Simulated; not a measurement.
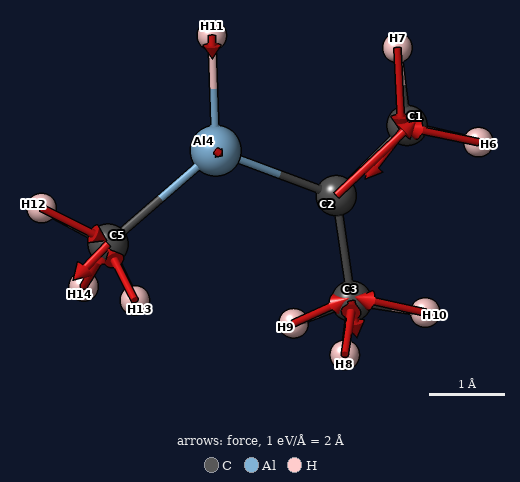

Starting geometry of C4H9Al with the computed forces as red arrows. A ball-and-stick model, seen at a tilt.

The start comes from PBE-D4/def2-SVP.

All numbers below come from an electronic-structure code, RKS PBE0-D4/def2-TZVP. (force threshold 0.005 eV/Å; at most 150 steps)

Question: Is this structure relaxed? If not, where do the atoms go?

Answer: It isn't relaxed: the largest force vector, on C2, is 0.75 eV/Å. The final displacements follow the starting forces only in part (cosine between the two patterns 0.38). The atom that moves furthest after the best rigid fit is H8 (0.067 Å). Largest moves by element: H 0.067 Å, C 0.035 Å, Al 0.031 Å. Near-neighbour distances that change, for instance: C1–C2 1.357 → 1.338 Å, C1–H6 1.110 → 1.092 Å, C1–H7 1.105 → 1.087 Å, C3–H10 1.112 → 1.095 Å. After 10 accepted moves (11 points after the start) the energy has fallen by 0.058 eV. Largest force component: 0.67 eV/Å at the start, 0.0031 eV/Å at the end. The line search rejected the trial step at point 4 of the run, counted from 0. The run took 35 s on 4 threads of Arm Neoverse V2, with other jobs on the host.
